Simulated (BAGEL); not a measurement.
# S2F2 (Thio-thionyl fluoride): HF/STO-3G (density fitting with cc-pvqz-jkfit)

Aim: the vertical electron affinity of S2F2 (Thio-thionyl fluoride) at HF/STO-3G (density fitting with cc-pvqz-jkfit), from 2 runs. 

The results are computed with BAGEL 1.2.2.

### Step 1. The molecule

The species is S2F2 (4 atoms), meant as a singlet with charge 0. SMILES: `FS(F)=S`. The coordinates come from a PBE0-D4/def2-TZVP relaxation.

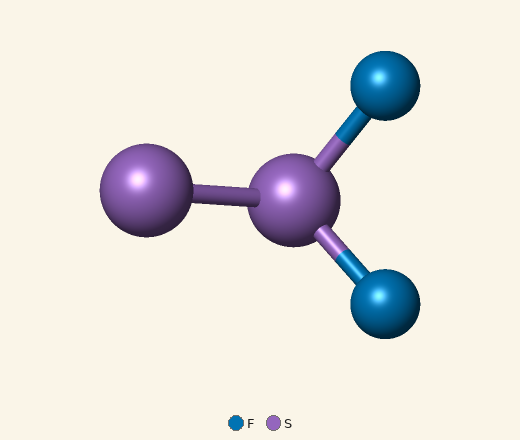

The structure, seen from a chosen angle (fluorine blue, sulfur purple).

### Step 2. A single-point energy at HF/STO-3G (density fitting with cc-pvqz-jkfit)

Input file input.json:

```json
{ "bagel": [

{
  "title": "molecule",
  "basis": "sto-3g",
  "df_basis": "cc-pvqz-jkfit",
  "angstrom": true,
  "geometry": [
    { "atom": "F", "xyz": [    0.734930,    0.336790,    1.199050 ] },
    { "atom": "S", "xyz": [   -0.480890,   -0.090070,    0.240730 ] },
    { "atom": "F", "xyz": [    0.313460,   -1.382440,   -0.286190 ] },
    { "atom": "S", "xyz": [   -0.567510,    1.135710,   -1.153590 ] }
  ]
},
{ "title": "hf" },
{ "title": "print", "file": "orbitals.molden", "orbitals": true }

]}
```

On the command line:

```bash
$ BAGEL_NUM_THREADS=1 BAGEL input.json > input.out
```

What it wrote:

```text
* using 1 threads per process

  ===============================================================
  ===============================================================

  *** Geometry ***

  { "atom" : "F", "xyz" : [      1.388816,      0.636441,      2.265876 ] },
  { "atom" : "S", "xyz" : [     -0.908750,     -0.170208,      0.454914 ] },
  { "atom" : "F", "xyz" : [      0.592354,     -2.612433,     -0.540821 ] },
  { "atom" : "S", "xyz" : [     -1.072438,      2.146181,     -2.179969 ] },

  Number of auxiliary basis functions:      508

  Since a DF basis is specified, we compute 2- and 3-index integrals:
    o Being stored without compression. Storage requirement is 0.003 GB

  Number of basis functions:       28
  Number of electrons      :       50

    * METHOD: MOLECULE                             0.15

  *** RHF ***

  === Nuclear Repulsion ===
   240.6710417106

      * DIIS with orbital gradients will be used.

  === RHF iteration (sto-3g) ===
      0       -982.02757025          0.02491188           0.02
      1       -982.20846236          0.00801343           0.02
      2       -982.23236924          0.00194516           0.02
      3       -982.23447659          0.00068328           0.02
      4       -982.23495143          0.00013493           0.02
      5       -982.23496955          0.00003381           0.02
      6       -982.23497062          0.00000745           0.02
      7       -982.23497067          0.00000186           0.02
      8       -982.23497067          0.00000067           0.02
      9       -982.23497067          0.00000018           0.02
     10       -982.23497067          0.00000006           0.02
     11       -982.23497067          0.00000002           0.02
     12       -982.23497067          0.00000000           0.02
    * SCF iteration converged.

    * Permanent dipole moment:
           (    0.163498,     0.613847,    -0.756970) a.u.

    * METHOD: HF                                   0.32

    * METHOD: PRINT                                0.00

  ===============================================================
```

It took 0.64 s on 1 thread of Arm Neoverse V2, shared host.

### Step 3. The doublet anion, same level

Input file calc.json:

```json
{ "bagel" : [

{
  "title" : "molecule",
  "basis" : "sto-3g",
  "df_basis" : "cc-pvqz-jkfit",
  "angstrom" : true,
  "geometry" : [
    { "atom" : "F", "xyz" : [    0.734930,    0.336790,    1.199050 ] },
    { "atom" : "S", "xyz" : [   -0.480890,   -0.090070,    0.240730 ] },
    { "atom" : "F", "xyz" : [    0.313460,   -1.382440,   -0.286190 ] },
    { "atom" : "S", "xyz" : [   -0.567510,    1.135710,   -1.153590 ] }
  ]
},
{
  "title" : "uhf",
  "charge" : -1,
  "nopen" : 1
},
{
  "title" : "print",
  "file" : "orbitals.molden",
  "orbitals" : true
}

]}
```

On the command line:

```bash
$ BAGEL_NUM_THREADS=1 BAGEL calc.json > calc.out
```

What it wrote:

```text
* using 1 threads per process

  ===============================================================
  ===============================================================

  *** Geometry ***

  { "atom" : "F", "xyz" : [      1.388816,      0.636441,      2.265876 ] },
  { "atom" : "S", "xyz" : [     -0.908750,     -0.170208,      0.454914 ] },
  { "atom" : "F", "xyz" : [      0.592354,     -2.612433,     -0.540821 ] },
  { "atom" : "S", "xyz" : [     -1.072438,      2.146181,     -2.179969 ] },

  Number of auxiliary basis functions:      508

  Since a DF basis is specified, we compute 2- and 3-index integrals:
    o Being stored without compression. Storage requirement is 0.003 GB

  Number of basis functions:       28
  Number of electrons      :       50

    * METHOD: MOLECULE                             0.15

  *** Open-shell HF ***

  === Nuclear Repulsion ===
   240.6710417106

      * DIIS with orbital gradients will be used.

  === UHF iteration (sto-3g) ===
      0       -981.88040475          0.03067010           0.04
      1       -981.97202846          0.00487322           0.04
      2       -981.97881109          0.00195034           0.04
      3       -981.98091741          0.00090510           0.04
      4       -981.98183283          0.00039209           0.04
      5       -981.98207977          0.00011293           0.04
      6       -981.98209579          0.00002142           0.04
      7       -981.98209610          0.00000391           0.04
      8       -981.98209615          0.00000190           0.04
      9       -981.98209617          0.00000096           0.04
     10       -981.98209618          0.00000030           0.04
     11       -981.98209618          0.00000016           0.04
     12       -981.98209618          0.00000012           0.04
     13       -981.98209618          0.00000009           0.04
     14       -981.98209618          0.00000008           0.04
     15       -981.98209618          0.00000007           0.04
     16       -981.98209618          0.00000003           0.04
     17       -981.98209618          0.00000001           0.04
     18       -981.98209618          0.00000000           0.04
    * SCF iteration converged.

    * S^2 (UHF) is 0.8021

    * Permanent dipole moment:
           (   -0.022139,     0.638532,    -0.733023) a.u.

    * METHOD: UHF                                  0.83

    * METHOD: PRINT                                0.00

  ===============================================================
```

It took 1.2 s on 1 thread of Arm Neoverse V2, shared host.

### Step 4. Outcome

Level: HF/STO-3G (density fitting with cc-pvqz-jkfit).

```
                                         quantity          value
                       singlet S2F2: total energy  -982.23497 Eh
                      singlet S2F2: dipole moment         2.51 D
                        singlet S2F2: HOMO energy       -5.65 eV
                        singlet S2F2: LUMO energy        7.63 eV
                      singlet S2F2: HOMO–LUMO gap       13.28 eV
                      doublet anion: total energy  -981.98210 Eh
                              doublet anion: ⟨S²⟩          0.802
vertical electron affinity (to the doublet anion)      -6.881 eV
```

The anion lies 6.88 eV (664 kJ/mol) above the neutral: the electron isn't bound at this level, and such a value depends on the basis. Without diffuse functions anions come out too high. Hartree–Fock misses the correlation that binds many anions. In a minimal basis such a difference can be off by several eV, whatever the method.
